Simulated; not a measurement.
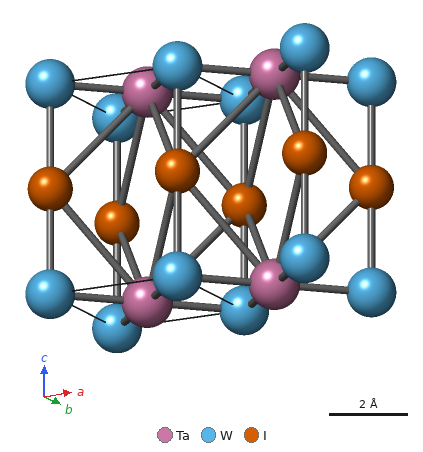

Crystalline TaWI (a generated structure, set up in P4/mmm), before the relaxation. The picture is a ball-and-stick view of the cell of the calculation, repeated 2 × 1 × 1 with one cell outlined, seen from a free direction.

Method: DFT PBE, scalar-relativistic, plane waves, PAW.

The input:
```yaml
crystal:
  lattice:
    - [3.7012618029, 0.0, 0.0]
    - [0.0, 3.7012618029, 0.0]
    - [0.0, 0.0, 5.6225965024]
  atoms:
    - { symbol: Ta, position: [0.5, 0.5, 0.0] }
    - { symbol: W, position: [0.0, 0.0, 0.0] }
    - { symbol: I, position: [0.0, 0.0, 0.5] }
basis:
  ecutwfc: 420
kpoints:
  mp_grid: { grid: [12, 12, 8] }
hamiltonian:
  xc: pbe
scf:
  occupations: { method: gaussian, width: 0.1 }
output:
  forces: true
  stress: true
  eigenvalues: true
relax:
  adjacent_minimum: "off"
  f_tol: 0.01
  max_steps: 80
  cell: { stress_tol: 0.05 }
```

Run as
```bash
dft run input.yaml --threads 1 --pin off --max-ram 2048MiB --backend cpu --events-out ev --progress --plain --runs-dir out
```

> Predict the outcome.

The atoms keep their places relative to the cell (all moves are under 0.005 Å). Cell: a = b 3.701 → 3.716 Å (+0.4 %), c 5.623 → 5.598 Å (−0.4 %). Volume +0.4 %. Near-neighbour distances that change, for instance: W2–I3 2.811 → 2.799 Å, Ta1–W2 2.617 → 2.628 Å. The space group stays P4/mmm (No. 123). Over 2 accepted moves (4 points after the start) the energy falls by 2.4 meV per cell of the calculation. All forces vanish by symmetry, so only the cell relaxes. The pressure goes from 0.60 to 0.00 GPa. The line search rejected the trial step at point 1 of the run, counted from 0. At 1 point the geometry stayed and the basis and grid were re-selected for the new cell (energy shift of 0.1 meV per cell of the calculation at most each time). The run took 2.5 min on 1 thread of Arm Neoverse N1 (shared host), peak memory 0.54 GiB.

Final geometry:

```
Ta W I
1.0
     3.71597    0.00000    0.00000
     0.00000    3.71597    0.00000
     0.00000    0.00000    5.59787
Ta W I
1 1 1
Cartesian
  1.8580 1.8580 5.5979
  0.0000 0.0000 5.5979
  0.0000 0.0000 2.7989
```
